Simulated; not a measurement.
Run report: AlPH4ClOF, molecular dynamics (part 1 of 3)

AlPH4ClOF, computed with RKS r2SCAN/def2-SVP.

It belongs to a series of runs on one base structure; here: dynamics from the highest image of the converged band. Figures and captions count atoms from 1; the log counts them from 0 in places.

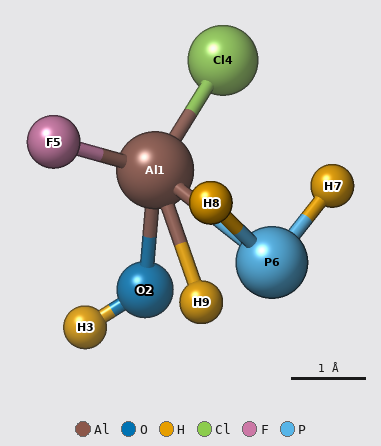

Fig. 1: The starting structure (ball-and-stick view, seen at an oblique angle; atoms are numbered from 1 in the order of the input). Sticks mark near contacts.

The input
```yaml
crystal:
  periodic: [false, false, false]
  atoms:
    - { symbol: Al, position_ang: [0.326582, 0.381149, 0.173657] }
    - { symbol: O, position_ang: [-0.167326, -0.142108, 1.839491] }
    - { symbol: H, position_ang: [-1.059231, -0.441674, 2.07129] }
    - { symbol: Cl, position_ang: [2.087717, -0.477708, -0.583394] }
    - { symbol: F, position_ang: [-0.993135, 0.508512, -0.839449] }
    - { symbol: P, position_ang: [0.685365, 2.626161, 1.354972] }
    - { symbol: H, position_ang: [1.970264, 2.363344, 0.79783] }
    - { symbol: H, position_ang: [0.013825, 2.900541, 0.125993] }
    - { symbol: H, position_ang: [0.078238, 1.134383, 1.930712] }
basis:
  gaussian: { orbitals: def2-SVP }
hamiltonian:
  xc: r2scan
md:
  timestep: 0.5
  n_steps: 200
  ensemble: nve
  temperature: 100.0
  initial_velocities: maxwell_boltzmann
  seed: 11412
```

Run on 4 threads of Arm Neoverse V2, 24 GiB of memory available, shared host.

Launched with:
```bash
dft run input.yaml --threads 4 --pin off --max-ram 5120MiB --backend cpu --events-out ev --progress --plain --runs-dir out
```

The program's output
```
Engine: dft, aarch64-unknown-linux-gnu
Functional definition: r2SCAN
  parameter k0 = 0.174
  parameter k1 = 0.065
  parameter a1 = 4.9479
  exchange = r2scan_x(k0 = k0, k1 = k1, a1 = a1)
  correlation = r2scan_c
1118 factors; their error is unknown
mean field evaluation 1: about -33219.0831 eV, gradient 5.9e1 eV
mean field evaluation 2: about -33201.1347 eV, gradient 1.1e2 eV
mean field evaluation 4: about -33224.9704 eV, gradient 4.8e0 eV
mean field evaluation 8: about -33225.0262 eV, gradient 1.2e-1 eV
mean field evaluation 16: about -33224.9770 eV, gradient 6.0e-5 eV
mean field -33224.97704723 eV, -1220.9953857875 hartree, gradient 1.5e-5 eV, S^2 0.000000; 0 other end points of the search recorded, 0 dependent functions left out
the calculation of the forces begins
reference -33224.97705855 eV, -1220.9953862035 hartree; 33, 33 occupied and 69, 69 virtual orbitals, 1118 factors
md step     0: t =     0.00 fs  T =   100.0 K  F+E_penalty+E_count = -33224.97704723 eV  E_kin = 0.090482 eV  conserved = -33224.88656523 eV  (29 SCF iters)
these checks for a lower state are left out or cut short: starts, cluster_reference, orbital_swaps, neighbouring_geometries, increment
1118 factors; their error is unknown
mean field -33224.97584515 eV, -1220.9953416118 hartree, gradient 1.3e-5 eV, S^2 0.000000; 0 other end points of the search recorded, 0 dependent functions left out
the calculation of the forces begins
reference -33224.97585647 eV, -1220.9953420277 hartree; 33, 33 occupied and 69, 69 virtual orbitals, 1118 factors
md step     1: t =     0.50 fs  T =    98.7 K  F+E_penalty+E_count = -33224.97584515 eV  E_kin = 0.089302 eV  conserved = -33224.88654280 eV  (31 SCF iters)
[... from here on the SCF iterations and repeated set-up lines of each step are left out, up to the last step ...]
md step     2: t =     1.00 fs  T =    95.0 K  F+E_penalty+E_count = -33224.97242557 eV  E_kin = 0.085927 eV  conserved = -33224.88649822 eV  (31 SCF iters)
md step     3: t =     1.50 fs  T =    89.5 K  F+E_penalty+E_count = -33224.96746484 eV  E_kin = 0.081022 eV  conserved = -33224.88644236 eV  (31 SCF iters)
md step     4: t =     2.00 fs  T =    83.4 K  F+E_penalty+E_count = -33224.96182733 eV  E_kin = 0.075441 eV  conserved = -33224.88638678 eV  (31 SCF iters)
md step     5: t =     2.50 fs  T =    77.4 K  F+E_penalty+E_count = -33224.95638673 eV  E_kin = 0.070047 eV  conserved = -33224.88634019 eV  (31 SCF iters)
md step     6: t =     3.00 fs  T =    72.5 K  F+E_penalty+E_count = -33224.95187813 eV  E_kin = 0.065569 eV  conserved = -33224.88630891 eV  (32 SCF iters)
md step     7: t =     3.50 fs  T =    69.1 K  F+E_penalty+E_count = -33224.94879643 eV  E_kin = 0.062501 eV  conserved = -33224.88629583 eV  (31 SCF iters)
md step     8: t =     4.00 fs  T =    67.5 K  F+E_penalty+E_count = -33224.94734982 eV  E_kin = 0.061049 eV  conserved = -33224.88630072 eV  (32 SCF iters)
md step     9: t =     4.50 fs  T =    67.6 K  F+E_penalty+E_count = -33224.94746133 eV  E_kin = 0.061140 eV  conserved = -33224.88632116 eV  (32 SCF iters)
md step    10: t =     5.00 fs  T =    69.0 K  F+E_penalty+E_count = -33224.94880551 eV  E_kin = 0.062452 eV  conserved = -33224.88635370 eV  (31 SCF iters)
md step    11: t =     5.50 fs  T =    71.3 K  F+E_penalty+E_count = -33224.95086640 eV  E_kin = 0.064472 eV  conserved = -33224.88639397 eV  (32 SCF iters)
md step    12: t =     6.00 fs  T =    73.6 K  F+E_penalty+E_count = -33224.95301051 eV  E_kin = 0.066574 eV  conserved = -33224.88643655 eV  (32 SCF iters)
md step    13: t =     6.50 fs  T =    75.3 K  F+E_penalty+E_count = -33224.95457514 eV  E_kin = 0.068100 eV  conserved = -33224.88647490 eV  (32 SCF iters)
md step    14: t =     7.00 fs  T =    75.7 K  F+E_penalty+E_count = -33224.95497447 eV  E_kin = 0.068473 eV  conserved = -33224.88650120 eV  (31 SCF iters)
md step    15: t =     7.50 fs  T =    74.4 K  F+E_penalty+E_count = -33224.95382195 eV  E_kin = 0.067314 eV  conserved = -33224.88650768 eV  (31 SCF iters)
md step    16: t =     8.00 fs  T =    71.4 K  F+E_penalty+E_count = -33224.95104829 eV  E_kin = 0.064559 eV  conserved = -33224.88648919 eV  (31 SCF iters)
md step    17: t =     8.50 fs  T =    66.9 K  F+E_penalty+E_count = -33224.94697607 eV  E_kin = 0.060530 eV  conserved = -33224.88644615 eV  (32 SCF iters)
md step    18: t =     9.00 fs  T =    61.8 K  F+E_penalty+E_count = -33224.94230663 eV  E_kin = 0.055920 eV  conserved = -33224.88638649 eV  (30 SCF iters)
md step    19: t =     9.50 fs  T =    57.1 K  F+E_penalty+E_count = -33224.93799115 eV  E_kin = 0.051666 eV  conserved = -33224.88632508 eV  (32 SCF iters)
md step    20: t =    10.00 fs  T =    53.8 K  F+E_penalty+E_count = -33224.93499781 eV  E_kin = 0.048718 eV  conserved = -33224.88627975 eV  (24 SCF iters)
md step    21: t =    10.50 fs  T =    52.8 K  F+E_penalty+E_count = -33224.93403666 eV  E_kin = 0.047771 eV  conserved = -33224.88626528 eV  (23 SCF iters)
md step    22: t =    11.00 fs  T =    54.2 K  F+E_penalty+E_count = -33224.93533408 eV  E_kin = 0.049047 eV  conserved = -33224.88628736 eV  (24 SCF iters)
md step    23: t =    11.50 fs  T =    57.7 K  F+E_penalty+E_count = -33224.93854329 eV  E_kin = 0.052203 eV  conserved = -33224.88634070 eV  (25 SCF iters)
md step    24: t =    12.00 fs  T =    62.4 K  F+E_penalty+E_count = -33224.94282691 eV  E_kin = 0.056416 eV  conserved = -33224.88641051 eV  (31 SCF iters)
md step    25: t =    12.50 fs  T =    67.0 K  F+E_penalty+E_count = -33224.94708461 eV  E_kin = 0.060607 eV  conserved = -33224.88647791 eV  (31 SCF iters)
md step    26: t =    13.00 fs  T =    70.4 K  F+E_penalty+E_count = -33224.95024558 eV  E_kin = 0.063719 eV  conserved = -33224.88652619 eV  (31 SCF iters)
md step    27: t =    13.50 fs  T =    71.8 K  F+E_penalty+E_count = -33224.95153022 eV  E_kin = 0.064985 eV  conserved = -33224.88654541 eV  (32 SCF iters)
md step    28: t =    14.00 fs  T =    70.8 K  F+E_penalty+E_count = -33224.95060918 eV  E_kin = 0.064075 eV  conserved = -33224.88653423 eV  (32 SCF iters)
md step    29: t =    14.50 fs  T =    67.6 K  F+E_penalty+E_count = -33224.94763077 eV  E_kin = 0.061132 eV  conserved = -33224.88649854 eV  (32 SCF iters)
md step    30: t =    15.00 fs  T =    62.6 K  F+E_penalty+E_count = -33224.94313382 eV  E_kin = 0.056685 eV  conserved = -33224.88644858 eV  (32 SCF iters)
md step    31: t =    15.50 fs  T =    56.9 K  F+E_penalty+E_count = -33224.93789069 eV  E_kin = 0.051495 eV  conserved = -33224.88639521 eV  (33 SCF iters)
md step    32: t =    16.00 fs  T =    51.3 K  F+E_penalty+E_count = -33224.93273507 eV  E_kin = 0.046387 eV  conserved = -33224.88634793 eV  (32 SCF iters)
md step    33: t =    16.50 fs  T =    46.5 K  F+E_penalty+E_count = -33224.92841400 eV  E_kin = 0.042101 eV  conserved = -33224.88631279 eV  (24 SCF iters)
md step    34: t =    17.00 fs  T =    43.3 K  F+E_penalty+E_count = -33224.92548733 eV  E_kin = 0.039194 eV  conserved = -33224.88629289 eV  (24 SCF iters)
md step    35: t =    17.50 fs  T =    42.0 K  F+E_penalty+E_count = -33224.92427315 eV  E_kin = 0.037984 eV  conserved = -33224.88628922 eV  (25 SCF iters)
md step    36: t =    18.00 fs  T =    42.6 K  F+E_penalty+E_count = -33224.92482798 eV  E_kin = 0.038526 eV  conserved = -33224.88630200 eV  (24 SCF iters)
md step    37: t =    18.50 fs  T =    44.9 K  F+E_penalty+E_count = -33224.92694777 eV  E_kin = 0.040618 eV  conserved = -33224.88632976 eV  (24 SCF iters)
md step    38: t =    19.00 fs  T =    48.4 K  F+E_penalty+E_count = -33224.93019011 eV  E_kin = 0.043820 eV  conserved = -33224.88636996 eV  (32 SCF iters)
md step    39: t =    19.50 fs  T =    52.5 K  F+E_penalty+E_count = -33224.93391962 eV  E_kin = 0.047502 eV  conserved = -33224.88641764 eV  (32 SCF iters)
md step    40: t =    20.00 fs  T =    56.3 K  F+E_penalty+E_count = -33224.93738947 eV  E_kin = 0.050924 eV  conserved = -33224.88646526 eV  (30 SCF iters)
md step    41: t =    20.50 fs  T =    59.0 K  F+E_penalty+E_count = -33224.93986300 eV  E_kin = 0.053360 eV  conserved = -33224.88650311 eV  (32 SCF iters)
md step    42: t =    21.00 fs  T =    60.0 K  F+E_penalty+E_count = -33224.94076744 eV  E_kin = 0.054246 eV  conserved = -33224.88652102 eV  (32 SCF iters)
md step    43: t =    21.50 fs  T =    59.0 K  F+E_penalty+E_count = -33224.93985157 eV  E_kin = 0.053341 eV  conserved = -33224.88651097 eV  (31 SCF iters)
md step    44: t =    22.00 fs  T =    56.2 K  F+E_penalty+E_count = -33224.93730375 eV  E_kin = 0.050833 eV  conserved = -33224.88647092 eV  (32 SCF iters)
md step    45: t =    22.50 fs  T =    52.4 K  F+E_penalty+E_count = -33224.93377943 eV  E_kin = 0.047372 eV  conserved = -33224.88640717 eV  (31 SCF iters)
md step    46: t =    23.00 fs  T =    48.6 K  F+E_penalty+E_count = -33224.93030121 eV  E_kin = 0.043968 eV  conserved = -33224.88633367 eV  (31 SCF iters)
md step    47: t =    23.50 fs  T =    46.2 K  F+E_penalty+E_count = -33224.92803482 eV  E_kin = 0.041765 eV  conserved = -33224.88626955 eV  (31 SCF iters)
md step    48: t =    24.00 fs  T =    46.2 K  F+E_penalty+E_count = -33224.92799151 eV  E_kin = 0.041759 eV  conserved = -33224.88623262 eV  (32 SCF iters)
md step    49: t =    24.50 fs  T =    49.2 K  F+E_penalty+E_count = -33224.93075377 eV  E_kin = 0.044521 eV  conserved = -33224.88623276 eV  (32 SCF iters)
md step    50: t =    25.00 fs  T =    55.3 K  F+E_penalty+E_count = -33224.93632385 eV  E_kin = 0.050056 eV  conserved = -33224.88626809 eV  (31 SCF iters)
md step    51: t =    25.50 fs  T =    63.9 K  F+E_penalty+E_count = -33224.94415291 eV  E_kin = 0.057827 eV  conserved = -33224.88632569 eV  (32 SCF iters)
md step    52: t =    26.00 fs  T =    74.0 K  F+E_penalty+E_count = -33224.95333823 eV  E_kin = 0.066951 eV  conserved = -33224.88638698 eV  (32 SCF iters)
md step    53: t =    26.50 fs  T =    84.5 K  F+E_penalty+E_count = -33224.96291095 eV  E_kin = 0.076477 eV  conserved = -33224.88643418 eV  (31 SCF iters)
md step    54: t =    27.00 fs  T =    94.7 K  F+E_penalty+E_count = -33224.97211278 eV  E_kin = 0.085657 eV  conserved = -33224.88645596 eV  (32 SCF iters)
md step    55: t =    27.50 fs  T =   104.0 K  F+E_penalty+E_count = -33224.98057792 eV  E_kin = 0.094128 eV  conserved = -33224.88644949 eV  (32 SCF iters)
md step    56: t =    28.00 fs  T =   112.7 K  F+E_penalty+E_count = -33224.98838540 eV  E_kin = 0.101966 eV  conserved = -33224.88641939 eV  (32 SCF iters)
md step    57: t =    28.50 fs  T =   121.2 K  F+E_penalty+E_count = -33224.99599539 eV  E_kin = 0.109620 eV  conserved = -33224.88637497 eV  (31 SCF iters)
md step    58: t =    29.00 fs  T =   130.2 K  F+E_penalty+E_count = -33225.00411033 eV  E_kin = 0.117783 eV  conserved = -33224.88632714 eV  (31 SCF iters)
md step    59: t =    29.50 fs  T =   140.6 K  F+E_penalty+E_count = -33225.01350649 eV  E_kin = 0.127219 eV  conserved = -33224.88628707 eV  (31 SCF iters)
md step    60: t =    30.00 fs  T =   153.2 K  F+E_penalty+E_count = -33225.02486752 eV  E_kin = 0.138604 eV  conserved = -33224.88626392 eV  (29 SCF iters)
md step    61: t =    30.50 fs  T =   168.4 K  F+E_penalty+E_count = -33225.03864238 eV  E_kin = 0.152377 eV  conserved = -33224.88626499 eV  (31 SCF iters)
md step    62: t =    31.00 fs  T =   186.4 K  F+E_penalty+E_count = -33225.05493269 eV  E_kin = 0.168637 eV  conserved = -33224.88629527 eV  (30 SCF iters)
md step    63: t =    31.50 fs  T =   206.7 K  F+E_penalty+E_count = -33225.07341897 eV  E_kin = 0.187063 eV  conserved = -33224.88635647 eV  (31 SCF iters)
md step    64: t =    32.00 fs  T =   228.7 K  F+E_penalty+E_count = -33225.09334486 eV  E_kin = 0.206902 eV  conserved = -33224.88644333 eV  (30 SCF iters)
md step    65: t =    32.50 fs  T =   250.9 K  F+E_penalty+E_count = -33225.11360090 eV  E_kin = 0.227060 eV  conserved = -33224.88654130 eV  (30 SCF iters)
md step    66: t =    33.00 fs  T =   272.2 K  F+E_penalty+E_count = -33225.13294157 eV  E_kin = 0.246315 eV  conserved = -33224.88662663 eV  (30 SCF iters)
md step    67: t =    33.50 fs  T =   291.4 K  F+E_penalty+E_count = -33225.15032915 eV  E_kin = 0.263656 eV  conserved = -33224.88667274 eV  (30 SCF iters)
md step    68: t =    34.00 fs  T =   308.0 K  F+E_penalty+E_count = -33225.16530455 eV  E_kin = 0.278640 eV  conserved = -33224.88666411 eV  (30 SCF iters)
md step    69: t =    34.50 fs  T =   322.2 K  F+E_penalty+E_count = -33225.17818177 eV  E_kin = 0.291570 eV  conserved = -33224.88661198 eV  (30 SCF iters)
md step    70: t =    35.00 fs  T =   335.2 K  F+E_penalty+E_count = -33225.18985911 eV  E_kin = 0.303304 eV  conserved = -33224.88655473 eV  (31 SCF iters)
md step    71: t =    35.50 fs  T =   347.8 K  F+E_penalty+E_count = -33225.20125162 eV  E_kin = 0.314715 eV  conserved = -33224.88653675 eV  (31 SCF iters)
md step    72: t =    36.00 fs  T =   360.4 K  F+E_penalty+E_count = -33225.21266738 eV  E_kin = 0.326093 eV  conserved = -33224.88657439 eV  (30 SCF iters)
md step    73: t =    36.50 fs  T =   372.4 K  F+E_penalty+E_count = -33225.22359893 eV  E_kin = 0.336959 eV  conserved = -33224.88664042 eV  (31 SCF iters)
md step    74: t =    37.00 fs  T =   382.9 K  F+E_penalty+E_count = -33225.23313666 eV  E_kin = 0.346453 eV  conserved = -33224.88668355 eV  (30 SCF iters)
md step    75: t =    37.50 fs  T =   391.3 K  F+E_penalty+E_count = -33225.24072642 eV  E_kin = 0.354062 eV  conserved = -33224.88666458 eV  (30 SCF iters)
md step    76: t =    38.00 fs  T =   398.1 K  F+E_penalty+E_count = -33225.24675195 eV  E_kin = 0.360172 eV  conserved = -33224.88657966 eV  (30 SCF iters)
md step    77: t =    38.50 fs  T =   404.7 K  F+E_penalty+E_count = -33225.25260368 eV  E_kin = 0.366148 eV  conserved = -33224.88645591 eV  (31 SCF iters)
md step    78: t =    39.00 fs  T =   413.3 K  F+E_penalty+E_count = -33225.26027284 eV  E_kin = 0.373940 eV  conserved = -33224.88633325 eV  (31 SCF iters)
md step    79: t =    39.50 fs  T =   426.0 K  F+E_penalty+E_count = -33225.27173413 eV  E_kin = 0.385486 eV  conserved = -33224.88624781 eV  (31 SCF iters)
md step    80: t =    40.00 fs  T =   444.5 K  F+E_penalty+E_count = -33225.28837173 eV  E_kin = 0.402147 eV  conserved = -33224.88622443 eV  (28 SCF iters)
md step    81: t =    40.50 fs  T =   468.9 K  F+E_penalty+E_count = -33225.31057506 eV  E_kin = 0.424299 eV  conserved = -33224.88627624 eV  (31 SCF iters)
md step    82: t =    41.00 fs  T =   498.6 K  F+E_penalty+E_count = -33225.33752785 eV  E_kin = 0.451124 eV  conserved = -33224.88640425 eV  (31 SCF iters)
md step    83: t =    41.50 fs  T =   531.2 K  F+E_penalty+E_count = -33225.36720367 eV  E_kin = 0.480609 eV  conserved = -33224.88659469 eV  (30 SCF iters)
md step    84: t =    42.00 fs  T =   563.4 K  F+E_penalty+E_count = -33225.39662508 eV  E_kin = 0.509815 eV  conserved = -33224.88681013 eV  (30 SCF iters)
md step    85: t =    42.50 fs  T =   591.8 K  F+E_penalty+E_count = -33225.42249655 eV  E_kin = 0.535511 eV  conserved = -33224.88698524 eV  (30 SCF iters)
md step    86: t =    43.00 fs  T =   613.6 K  F+E_penalty+E_count = -33225.44224763 eV  E_kin = 0.555208 eV  conserved = -33224.88703928 eV  (31 SCF iters)
md step    87: t =    43.50 fs  T =   628.1 K  F+E_penalty+E_count = -33225.45524846 eV  E_kin = 0.568329 eV  conserved = -33224.88691932 eV  (30 SCF iters)
md step    88: t =    44.00 fs  T =   637.6 K  F+E_penalty+E_count = -33225.46354458 eV  E_kin = 0.576889 eV  conserved = -33224.88665527 eV  (31 SCF iters)
md step    89: t =    44.50 fs  T =   646.4 K  F+E_penalty+E_count = -33225.47130188 eV  E_kin = 0.584919 eV  conserved = -33224.88638258 eV  (30 SCF iters)
md step    90: t =    45.00 fs  T =   659.2 K  F+E_penalty+E_count = -33225.48271728 eV  E_kin = 0.596444 eV  conserved = -33224.88627373 eV  (30 SCF iters)
```

Run time: the r2SCAN/def2-SVP dynamics run behind this (9 atoms in its input) took 5.8 min of wall time on 4 threads of Arm Neoverse V2. The machine was shared with other jobs. The program was a development build.
